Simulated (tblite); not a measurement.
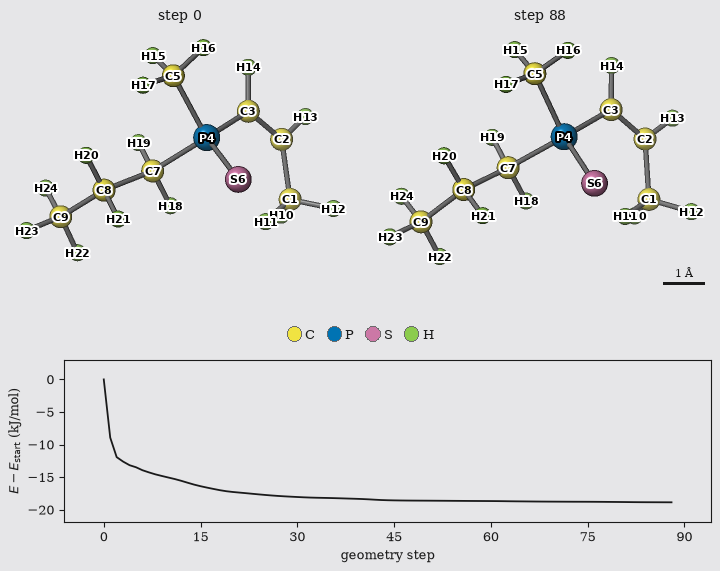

First and last geometry of a relaxation of C7H15PS, with the history of the run. Style: ball-and-stick. Shown at a tilt.

Theory: tblite 0.8.0, GFN2-xTB geometry optimisation, gas phase. 

Read the history and describe the run.

Answer. It converged. The atom that moves furthest after the best rigid fit is H18 (0.25 Å). Largest moves by element: H 0.25 Å, S 0.22 Å, C 0.19 Å, P 0.11 Å. Near-neighbour distances that change, for instance: C3–P4 1.751 → 1.819 Å, P4–C7 1.818 → 1.853 Å, C2–C3 1.363 → 1.328 Å, P4–C5 1.820 → 1.837 Å. Bond angles that change, for instance: C2–C3–H14 115.3° → 120.4°, P4–C7–C8 115.0° → 110.8°, C2–C1–H11 114.3° → 110.7°. The energy falls by 18.9 kJ/mol in 88 geometry steps.

The GFN2-xTB geometry optimisation behind this (24 atoms in its input) needed 1.1 s on one thread of AMD EPYC 7B13, with a peak memory of 0.18 GiB. The host was shared with other jobs, which can slow a run.
